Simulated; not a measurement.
## SnH2Cl2: molecular dynamics (part 1 of 5)

- system: SnH2Cl2
- method: RKS PBE/def2-SVP

It belongs to a series of runs on one base structure; here: dynamics from the highest image of the converged band. Figures and captions count atoms from 1; the log counts them from 0 in places.

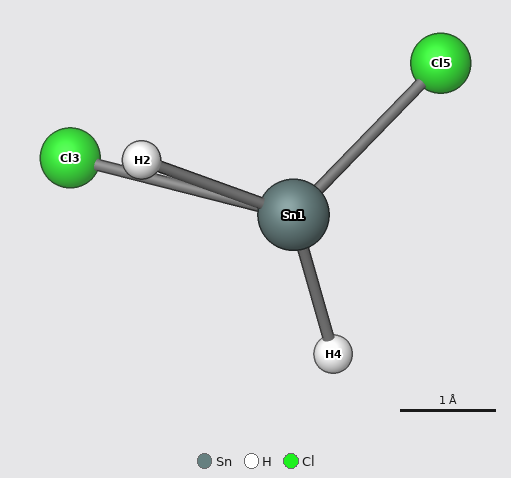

The input geometry (ball-and-stick view, seen on its broad side; atoms are numbered from 1 in the order of the input). Sticks mark near contacts.

### The input
```yaml
crystal:
  periodic: [false, false, false]
  atoms:
    - { symbol: Sn, position_ang: [-0.297716, 0.05701, 0.406435] }
    - { symbol: H, position_ang: [0.968496, -0.104082, 1.675329] }
    - { symbol: Cl, position_ang: [2.351193, 0.022715, 0.498943] }
    - { symbol: H, position_ang: [-0.598485, 1.3606, -0.715609] }
    - { symbol: Cl, position_ang: [-0.946588, -1.883042, -0.8198] }
basis:
  gaussian: { orbitals: def2-SVP }
hamiltonian:
  xc: pbe
md:
  timestep: 0.5
  n_steps: 200
  ensemble: nve
  temperature: 300.0
  initial_velocities: maxwell_boltzmann
  seed: 3072
```

Run as:
```bash
dft run input.yaml --threads 1 --pin off --max-ram 2048MiB --backend cpu --events-out ev --progress --plain --runs-dir out
```

### What the program printed
```
Engine: dft, aarch64-unknown-linux-gnu
Functional definition: PBE
  parameter kappa = 0.804
  parameter beta = 0.06672455060314922
  exchange = pbe_x(kappa = kappa, mu = beta*pi^2/3)
  correlation = pbe_c(beta = beta)
797 factors; their error is unknown
mean field evaluation 1: about -30890.0319 eV, gradient 2.0e1 eV
mean field evaluation 2: about -30882.8391 eV, gradient 5.0e1 eV
mean field evaluation 4: about -30891.1776 eV, gradient 4.7e0 eV
mean field evaluation 8: about -30891.2375 eV, gradient 8.0e-2 eV
mean field -30891.23749163 eV, -1135.2320389847 hartree, gradient 5.4e-5 eV, S^2 0.000000; 0 other end points of the search recorded, 0 dependent functions left out
the calculation of the forces begins
reference -30891.23752575 eV, -1135.2320402386 hartree; 29, 29 occupied and 43, 43 virtual orbitals, 797 factors
md step     0: t =     0.00 fs  T =   300.0 K  F+E_penalty+E_count = -30891.23749163 eV  E_kin = 0.116334 eV  conserved = -30891.12115764 eV  (25 SCF iters)
these checks for a lower state are left out or cut short: starts, cluster_reference, orbital_swaps, neighbouring_geometries, increment
797 factors; their error is unknown
mean field evaluation 16: about -30891.2625 eV, gradient 1.1e0 eV
mean field -30891.23557550 eV, -1135.2319685679 hartree, gradient 2.2e-5 eV, S^2 0.000000; 0 other end points of the search recorded, 0 dependent functions left out
the calculation of the forces begins
reference -30891.23560962 eV, -1135.2319698221 hartree; 29, 29 occupied and 43, 43 virtual orbitals, 797 factors
md step     1: t =     0.50 fs  T =   295.1 K  F+E_penalty+E_count = -30891.23557550 eV  E_kin = 0.114451 eV  conserved = -30891.12112406 eV  (28 SCF iters)
[... from here on the SCF iterations and repeated set-up lines of each step are left out, up to the last step ...]
md step     2: t =     1.00 fs  T =   281.5 K  F+E_penalty+E_count = -30891.23022578 eV  E_kin = 0.109153 eV  conserved = -30891.12107286 eV  (27 SCF iters)
md step     3: t =     1.50 fs  T =   260.9 K  F+E_penalty+E_count = -30891.22217825 eV  E_kin = 0.101166 eV  conserved = -30891.12101197 eV  (27 SCF iters)
md step     4: t =     2.00 fs  T =   235.7 K  F+E_penalty+E_count = -30891.21234008 eV  E_kin = 0.091392 eV  conserved = -30891.12094831 eV  (28 SCF iters)
md step     5: t =     2.50 fs  T =   208.3 K  F+E_penalty+E_count = -30891.20168029 eV  E_kin = 0.080793 eV  conserved = -30891.12088719 eV  (28 SCF iters)
md step     6: t =     3.00 fs  T =   181.3 K  F+E_penalty+E_count = -30891.19114247 eV  E_kin = 0.070310 eV  conserved = -30891.12083260 eV  (29 SCF iters)
md step     7: t =     3.50 fs  T =   156.8 K  F+E_penalty+E_count = -30891.18158021 eV  E_kin = 0.060793 eV  conserved = -30891.12078698 eV  (29 SCF iters)
md step     8: t =     4.00 fs  T =   136.6 K  F+E_penalty+E_count = -30891.17371371 eV  E_kin = 0.052962 eV  conserved = -30891.12075173 eV  (29 SCF iters)
md step     9: t =     4.50 fs  T =   122.2 K  F+E_penalty+E_count = -30891.16810252 eV  E_kin = 0.047375 eV  conserved = -30891.12072774 eV  (29 SCF iters)
md step    10: t =     5.00 fs  T =   114.5 K  F+E_penalty+E_count = -30891.16512917 eV  E_kin = 0.044414 eV  conserved = -30891.12071544 eV  (29 SCF iters)
md step    11: t =     5.50 fs  T =   114.2 K  F+E_penalty+E_count = -30891.16499045 eV  E_kin = 0.044275 eV  conserved = -30891.12071500 eV  (24 SCF iters)
md step    12: t =     6.00 fs  T =   121.1 K  F+E_penalty+E_count = -30891.16769335 eV  E_kin = 0.046967 eV  conserved = -30891.12072651 eV  (29 SCF iters)
md step    13: t =     6.50 fs  T =   134.9 K  F+E_penalty+E_count = -30891.17305410 eV  E_kin = 0.052304 eV  conserved = -30891.12074989 eV  (29 SCF iters)
md step    14: t =     7.00 fs  T =   154.5 K  F+E_penalty+E_count = -30891.18070066 eV  E_kin = 0.059916 eV  conserved = -30891.12078485 eV  (29 SCF iters)
md step    15: t =     7.50 fs  T =   178.6 K  F+E_penalty+E_count = -30891.19008008 eV  E_kin = 0.069249 eV  conserved = -30891.12083061 eV  (29 SCF iters)
md step    16: t =     8.00 fs  T =   205.2 K  F+E_penalty+E_count = -30891.20047417 eV  E_kin = 0.079588 eV  conserved = -30891.12088573 eV  (29 SCF iters)
md step    17: t =     8.50 fs  T =   232.3 K  F+E_penalty+E_count = -30891.21102713 eV  E_kin = 0.090080 eV  conserved = -30891.12094733 eV  (27 SCF iters)
md step    18: t =     9.00 fs  T =   257.3 K  F+E_penalty+E_count = -30891.22079249 eV  E_kin = 0.099781 eV  conserved = -30891.12101153 eV  (28 SCF iters)
md step    19: t =     9.50 fs  T =   277.8 K  F+E_penalty+E_count = -30891.22880175 eV  E_kin = 0.107729 eV  conserved = -30891.12107257 eV  (28 SCF iters)
md step    20: t =    10.00 fs  T =   291.5 K  F+E_penalty+E_count = -30891.23416006 eV  E_kin = 0.113037 eV  conserved = -30891.12112276 eV  (26 SCF iters)
md step    21: t =    10.50 fs  T =   296.6 K  F+E_penalty+E_count = -30891.23616702 eV  E_kin = 0.115014 eV  conserved = -30891.12115308 eV  (26 SCF iters)
md step    22: t =    11.00 fs  T =   292.2 K  F+E_penalty+E_count = -30891.23445381 eV  E_kin = 0.113299 eV  conserved = -30891.12115473 eV  (26 SCF iters)
md step    23: t =    11.50 fs  T =   278.5 K  F+E_penalty+E_count = -30891.22911499 eV  E_kin = 0.107994 eV  conserved = -30891.12112072 eV  (26 SCF iters)
md step    24: t =    12.00 fs  T =   257.2 K  F+E_penalty+E_count = -30891.22080502 eV  E_kin = 0.099756 eV  conserved = -30891.12104910 eV  (25 SCF iters)
md step    25: t =    12.50 fs  T =   231.6 K  F+E_penalty+E_count = -30891.21075798 eV  E_kin = 0.089813 eV  conserved = -30891.12094513 eV  (26 SCF iters)
md step    26: t =    13.00 fs  T =   206.0 K  F+E_penalty+E_count = -30891.20069514 eV  E_kin = 0.079873 eV  conserved = -30891.12082231 eV  (26 SCF iters)
md step    27: t =    13.50 fs  T =   185.4 K  F+E_penalty+E_count = -30891.19260559 eV  E_kin = 0.071904 eV  conserved = -30891.12070188 eV  (26 SCF iters)
md step    28: t =    14.00 fs  T =   174.9 K  F+E_penalty+E_count = -30891.18841843 eV  E_kin = 0.067811 eV  conserved = -30891.12060710 eV  (25 SCF iters)
md step    29: t =    14.50 fs  T =   178.1 K  F+E_penalty+E_count = -30891.18963820 eV  E_kin = 0.069080 eV  conserved = -30891.12055856 eV  (26 SCF iters)
md step    30: t =    15.00 fs  T =   197.2 K  F+E_penalty+E_count = -30891.19703468 eV  E_kin = 0.076468 eV  conserved = -30891.12056663 eV  (26 SCF iters)
md step    31: t =    15.50 fs  T =   231.7 K  F+E_penalty+E_count = -30891.21048620 eV  E_kin = 0.089858 eV  conserved = -30891.12062824 eV  (26 SCF iters)
md step    32: t =    16.00 fs  T =   279.3 K  F+E_penalty+E_count = -30891.22902747 eV  E_kin = 0.108300 eV  conserved = -30891.12072777 eV  (25 SCF iters)
md step    33: t =    16.50 fs  T =   335.9 K  F+E_penalty+E_count = -30891.25108796 eV  E_kin = 0.130246 eV  conserved = -30891.12084212 eV  (26 SCF iters)
md step    34: t =    17.00 fs  T =   396.9 K  F+E_penalty+E_count = -30891.27484604 eV  E_kin = 0.153899 eV  conserved = -30891.12094730 eV  (25 SCF iters)
md step    35: t =    17.50 fs  T =   457.9 K  F+E_penalty+E_count = -30891.29859799 eV  E_kin = 0.177573 eV  conserved = -30891.12102511 eV  (25 SCF iters)
md step    36: t =    18.00 fs  T =   515.7 K  F+E_penalty+E_count = -30891.32104921 eV  E_kin = 0.199984 eV  conserved = -30891.12106548 eV  (24 SCF iters)
md step    37: t =    18.50 fs  T =   568.4 K  F+E_penalty+E_count = -30891.34148084 eV  E_kin = 0.220414 eV  conserved = -30891.12106695 eV  (25 SCF iters)
md step    38: t =    19.00 fs  T =   615.7 K  F+E_penalty+E_count = -30891.35978430 eV  E_kin = 0.238750 eV  conserved = -30891.12103461 eV  (27 SCF iters)
md step    39: t =    19.50 fs  T =   658.7 K  F+E_penalty+E_count = -30891.37639180 eV  E_kin = 0.255414 eV  conserved = -30891.12097759 eV  (25 SCF iters)
md step    40: t =    20.00 fs  T =   699.5 K  F+E_penalty+E_count = -30891.39214254 eV  E_kin = 0.271236 eV  conserved = -30891.12090656 eV  (27 SCF iters)
md step    41: t =    20.50 fs  T =   740.9 K  F+E_penalty+E_count = -30891.40812407 eV  E_kin = 0.287293 eV  conserved = -30891.12083144 eV  (27 SCF iters)
md step    42: t =    21.00 fs  T =   785.9 K  F+E_penalty+E_count = -30891.42551931 eV  E_kin = 0.304759 eV  conserved = -30891.12076053 eV  (26 SCF iters)
md step    43: t =    21.50 fs  T =   837.5 K  F+E_penalty+E_count = -30891.44547625 eV  E_kin = 0.324776 eV  conserved = -30891.12070040 eV  (26 SCF iters)
md step    44: t =    22.00 fs  T =   898.3 K  F+E_penalty+E_count = -30891.46900655 eV  E_kin = 0.348351 eV  conserved = -30891.12065527 eV  (26 SCF iters)
md step    45: t =    22.50 fs  T =   970.4 K  F+E_penalty+E_count = -30891.49691435 eV  E_kin = 0.376287 eV  conserved = -30891.12062753 eV  (27 SCF iters)
md step    46: t =    23.00 fs  T =  1055.1 K  F+E_penalty+E_count = -30891.52974967 eV  E_kin = 0.409130 eV  conserved = -30891.12061929 eV  (27 SCF iters)
md step    47: t =    23.50 fs  T =  1153.1 K  F+E_penalty+E_count = -30891.56777522 eV  E_kin = 0.447143 eV  conserved = -30891.12063241 eV  (27 SCF iters)
md step    48: t =    24.00 fs  T =  1264.3 K  F+E_penalty+E_count = -30891.61094091 eV  E_kin = 0.490273 eV  conserved = -30891.12066801 eV  (27 SCF iters)
md step    49: t =    24.50 fs  T =  1387.7 K  F+E_penalty+E_count = -30891.65886652 eV  E_kin = 0.538140 eV  conserved = -30891.12072644 eV  (26 SCF iters)
md step    50: t =    25.00 fs  T =  1521.6 K  F+E_penalty+E_count = -30891.71083714 eV  E_kin = 0.590031 eV  conserved = -30891.12080659 eV  (26 SCF iters)
md step    51: t =    25.50 fs  T =  1663.1 K  F+E_penalty+E_count = -30891.76581709 eV  E_kin = 0.644911 eV  conserved = -30891.12090615 eV  (27 SCF iters)
md step    52: t =    26.00 fs  T =  1808.9 K  F+E_penalty+E_count = -30891.82248146 eV  E_kin = 0.701459 eV  conserved = -30891.12102231 eV  (26 SCF iters)
md step    53: t =    26.50 fs  T =  1955.0 K  F+E_penalty+E_count = -30891.87926492 eV  E_kin = 0.758116 eV  conserved = -30891.12114938 eV  (27 SCF iters)
md step    54: t =    27.00 fs  T =  2097.0 K  F+E_penalty+E_count = -30891.93444485 eV  E_kin = 0.813165 eV  conserved = -30891.12127989 eV  (27 SCF iters)
md step    55: t =    27.50 fs  T =  2230.3 K  F+E_penalty+E_count = -30891.98625950 eV  E_kin = 0.864856 eV  conserved = -30891.12140352 eV  (26 SCF iters)
md step    56: t =    28.00 fs  T =  2350.7 K  F+E_penalty+E_count = -30892.03306067 eV  E_kin = 0.911552 eV  conserved = -30891.12150908 eV  (26 SCF iters)
md step    57: t =    28.50 fs  T =  2454.7 K  F+E_penalty+E_count = -30892.07348675 eV  E_kin = 0.951902 eV  conserved = -30891.12158447 eV  (26 SCF iters)
md step    58: t =    29.00 fs  T =  2540.2 K  F+E_penalty+E_count = -30892.10664522 eV  E_kin = 0.985027 eV  conserved = -30891.12161820 eV  (26 SCF iters)
md step    59: t =    29.50 fs  T =  2606.3 K  F+E_penalty+E_count = -30892.13227458 eV  E_kin = 1.010671 eV  conserved = -30891.12160350 eV  (25 SCF iters)
md step    60: t =    30.00 fs  T =  2654.3 K  F+E_penalty+E_count = -30892.15083886 eV  E_kin = 1.029297 eV  conserved = -30891.12154157 eV  (24 SCF iters)
md step    61: t =    30.50 fs  T =  2687.3 K  F+E_penalty+E_count = -30892.16351081 eV  E_kin = 1.042070 eV  conserved = -30891.12144099 eV  (24 SCF iters)
md step    62: t =    31.00 fs  T =  2709.5 K  F+E_penalty+E_count = -30892.17201867 eV  E_kin = 1.050697 eV  conserved = -30891.12132132 eV  (24 SCF iters)
md step    63: t =    31.50 fs  T =  2726.1 K  F+E_penalty+E_count = -30892.17834211 eV  E_kin = 1.057134 eV  conserved = -30891.12120851 eV  (24 SCF iters)
md step    64: t =    32.00 fs  T =  2741.7 K  F+E_penalty+E_count = -30892.18431564 eV  E_kin = 1.063187 eV  conserved = -30891.12112829 eV  (24 SCF iters)
md step    65: t =    32.50 fs  T =  2759.6 K  F+E_penalty+E_count = -30892.19123537 eV  E_kin = 1.070136 eV  conserved = -30891.12109971 eV  (24 SCF iters)
md step    66: t =    33.00 fs  T =  2781.1 K  F+E_penalty+E_count = -30892.19957281 eV  E_kin = 1.078444 eV  conserved = -30891.12112928 eV  (24 SCF iters)
md step    67: t =    33.50 fs  T =  2804.9 K  F+E_penalty+E_count = -30892.20888428 eV  E_kin = 1.087677 eV  conserved = -30891.12120681 eV  (24 SCF iters)
md step    68: t =    34.00 fs  T =  2828.0 K  F+E_penalty+E_count = -30892.21795872 eV  E_kin = 1.096648 eV  conserved = -30891.12131050 eV  (24 SCF iters)
md step    69: t =    34.50 fs  T =  2846.3 K  F+E_penalty+E_count = -30892.22514025 eV  E_kin = 1.103724 eV  conserved = -30891.12141634 eV  (24 SCF iters)
md step    70: t =    35.00 fs  T =  2855.2 K  F+E_penalty+E_count = -30892.22870114 eV  E_kin = 1.107198 eV  conserved = -30891.12150280 eV  (26 SCF iters)
md step    71: t =    35.50 fs  T =  2851.2 K  F+E_penalty+E_count = -30892.22717948 eV  E_kin = 1.105625 eV  conserved = -30891.12155450 eV  (26 SCF iters)
md step    72: t =    36.00 fs  T =  2831.6 K  F+E_penalty+E_count = -30892.21962257 eV  E_kin = 1.098057 eV  conserved = -30891.12156572 eV  (26 SCF iters)
md step    73: t =    36.50 fs  T =  2795.8 K  F+E_penalty+E_count = -30892.20568519 eV  E_kin = 1.084145 eV  conserved = -30891.12154019 eV  (26 SCF iters)
md step    74: t =    37.00 fs  T =  2744.1 K  F+E_penalty+E_count = -30892.18559049 eV  E_kin = 1.064105 eV  conserved = -30891.12148563 eV  (26 SCF iters)
md step    75: t =    37.50 fs  T =  2678.4 K  F+E_penalty+E_count = -30892.16002291 eV  E_kin = 1.038613 eV  conserved = -30891.12141039 eV  (26 SCF iters)
md step    76: t =    38.00 fs  T =  2601.1 K  F+E_penalty+E_count = -30892.12999807 eV  E_kin = 1.008674 eV  conserved = -30891.12132425 eV  (26 SCF iters)
md step    77: t =    38.50 fs  T =  2515.6 K  F+E_penalty+E_count = -30892.09671662 eV  E_kin = 0.975480 eV  conserved = -30891.12123638 eV  (26 SCF iters)
md step    78: t =    39.00 fs  T =  2424.8 K  F+E_penalty+E_count = -30892.06143083 eV  E_kin = 0.940278 eV  conserved = -30891.12115234 eV  (26 SCF iters)
md step    79: t =    39.50 fs  T =  2331.9 K  F+E_penalty+E_count = -30892.02535329 eV  E_kin = 0.904278 eV  conserved = -30891.12107494 eV  (25 SCF iters)
md step    80: t =    40.00 fs  T =  2239.9 K  F+E_penalty+E_count = -30891.98960058 eV  E_kin = 0.868594 eV  conserved = -30891.12100641 eV  (26 SCF iters)
md step    81: t =    40.50 fs  T =  2151.2 K  F+E_penalty+E_count = -30891.95515438 eV  E_kin = 0.834206 eV  conserved = -30891.12094814 eV  (26 SCF iters)
md step    82: t =    41.00 fs  T =  2068.0 K  F+E_penalty+E_count = -30891.92283960 eV  E_kin = 0.801939 eV  conserved = -30891.12090103 eV  (26 SCF iters)
md step    83: t =    41.50 fs  T =  1992.0 K  F+E_penalty+E_count = -30891.89331634 eV  E_kin = 0.772452 eV  conserved = -30891.12086392 eV  (26 SCF iters)
md step    84: t =    42.00 fs  T =  1924.4 K  F+E_penalty+E_count = -30891.86708637 eV  E_kin = 0.746249 eV  conserved = -30891.12083695 eV  (26 SCF iters)
md step    85: t =    42.50 fs  T =  1866.2 K  F+E_penalty+E_count = -30891.84449674 eV  E_kin = 0.723677 eV  conserved = -30891.12081985 eV  (26 SCF iters)
md step    86: t =    43.00 fs  T =  1817.9 K  F+E_penalty+E_count = -30891.82574525 eV  E_kin = 0.704933 eV  conserved = -30891.12081218 eV  (26 SCF iters)
md step    87: t =    43.50 fs  T =  1779.5 K  F+E_penalty+E_count = -30891.81088724 eV  E_kin = 0.690074 eV  conserved = -30891.12081358 eV  (26 SCF iters)
md step    88: t =    44.00 fs  T =  1751.0 K  F+E_penalty+E_count = -30891.79984413 eV  E_kin = 0.679021 eV  conserved = -30891.12082337 eV  (26 SCF iters)
md step    89: t =    44.50 fs  T =  1731.8 K  F+E_penalty+E_count = -30891.79241669 eV  E_kin = 0.671576 eV  conserved = -30891.12084040 eV  (26 SCF iters)
md step    90: t =    45.00 fs  T =  1721.2 K  F+E_penalty+E_count = -30891.78830532 eV  E_kin = 0.667443 eV  conserved = -30891.12086234 eV  (26 SCF iters)
md step    91: t =    45.50 fs  T =  1718.1 K  F+E_penalty+E_count = -30891.78714381 eV  E_kin = 0.666257 eV  conserved = -30891.12088673 eV  (27 SCF iters)
md step    92: t =    46.00 fs  T =  1721.7 K  F+E_penalty+E_count = -30891.78854480 eV  E_kin = 0.667635 eV  conserved = -30891.12090953 eV  (26 SCF iters)
md step    93: t =    46.50 fs  T =  1731.0 K  F+E_penalty+E_count = -30891.79216105 eV  E_kin = 0.671235 eV  conserved = -30891.12092599 eV  (27 SCF iters)
md step    94: t =    47.00 fs  T =  1745.4 K  F+E_penalty+E_count = -30891.79775476 eV  E_kin = 0.676823 eV  conserved = -30891.12093144 eV  (26 SCF iters)
md step    95: t =    47.50 fs  T =  1764.8 K  F+E_penalty+E_count = -30891.80526413 eV  E_kin = 0.684342 eV  conserved = -30891.12092224 eV  (24 SCF iters)
md step    96: t =    48.00 fs  T =  1789.6 K  F+E_penalty+E_count = -30891.81485045 eV  E_kin = 0.693953 eV  conserved = -30891.12089772 eV  (24 SCF iters)
md step    97: t =    48.50 fs  T =  1820.7 K  F+E_penalty+E_count = -30891.82690097 eV  E_kin = 0.706040 eV  conserved = -30891.12086141 eV  (24 SCF iters)
md step    98: t =    49.00 fs  T =  1859.7 K  F+E_penalty+E_count = -30891.84196616 eV  E_kin = 0.721144 eV  conserved = -30891.12082233 eV  (24 SCF iters)
md step    99: t =    49.50 fs  T =  1907.9 K  F+E_penalty+E_count = -30891.86062108 eV  E_kin = 0.739827 eV  conserved = -30891.12079381 eV  (25 SCF iters)
md step   100: t =    50.00 fs  T =  1966.3 K  F+E_penalty+E_count = -30891.88326841 eV  E_kin = 0.762478 eV  conserved = -30891.12078996 eV  (24 SCF iters)
md step   101: t =    50.50 fs  T =  2034.9 K  F+E_penalty+E_count = -30891.90993015 eV  E_kin = 0.789108 eV  conserved = -30891.12082207 eV  (24 SCF iters)
md step   102: t =    51.00 fs  T =  2112.5 K  F+E_penalty+E_count = -30891.94008903 eV  E_kin = 0.819195 eV  conserved = -30891.12089373 eV  (24 SCF iters)
md step   103: t =    51.50 fs  T =  2196.2 K  F+E_penalty+E_count = -30891.97264085 eV  E_kin = 0.851641 eV  conserved = -30891.12099942 eV  (24 SCF iters)
md step   104: t =    52.00 fs  T =  2281.9 K  F+E_penalty+E_count = -30892.00598255 eV  E_kin = 0.884857 eV  conserved = -30891.12112515 eV  (24 SCF iters)
md step   105: t =    52.50 fs  T =  2364.7 K  F+E_penalty+E_count = -30892.03822073 eV  E_kin = 0.916968 eV  conserved = -30891.12125315 eV  (24 SCF iters)
md step   106: t =    53.00 fs  T =  2439.7 K  F+E_penalty+E_count = -30892.06744219 eV  E_kin = 0.946077 eV  conserved = -30891.12136556 eV  (24 SCF iters)
md step   107: t =    53.50 fs  T =  2502.8 K  F+E_penalty+E_count = -30892.09198231 eV  E_kin = 0.970534 eV  conserved = -30891.12144820 eV  (24 SCF iters)
md step   108: t =    54.00 fs  T =  2550.8 K  F+E_penalty+E_count = -30892.11063571 eV  E_kin = 0.989143 eV  conserved = -30891.12149314 eV  (24 SCF iters)
md step   109: t =    54.50 fs  T =  2582.1 K  F+E_penalty+E_count = -30892.12277308 eV  E_kin = 1.001273 eV  conserved = -30891.12149980 eV  (24 SCF iters)
md step   110: t =    55.00 fs  T =  2596.5 K  F+E_penalty+E_count = -30892.12835045 eV  E_kin = 1.006877 eV  conserved = -30891.12147371 eV  (24 SCF iters)
md step   111: t =    55.50 fs  T =  2595.3 K  F+E_penalty+E_count = -30892.12782944 eV  E_kin = 1.006406 eV  conserved = -30891.12142330 eV  (24 SCF iters)
md step   112: t =    56.00 fs  T =  2580.6 K  F+E_penalty+E_count = -30892.12205072 eV  E_kin = 1.000693 eV  conserved = -30891.12135790 eV  (25 SCF iters)
md step   113: t =    56.50 fs  T =  2555.1 K  F+E_penalty+E_count = -30892.11209393 eV  E_kin = 0.990808 eV  conserved = -30891.12128596 eV  (25 SCF iters)
md step   114: t =    57.00 fs  T =  2521.9 K  F+E_penalty+E_count = -30892.09914516 eV  E_kin = 0.977931 eV  conserved = -30891.12121434 eV  (25 SCF iters)
```

The PBE/def2-SVP dynamics run behind this (5 atoms in its input) needed 6.1 min (wall time) on one thread of Arm Neoverse V1, with a peak memory of 0.12 GiB. The host was shared, so the time is rough. The program was a development build.
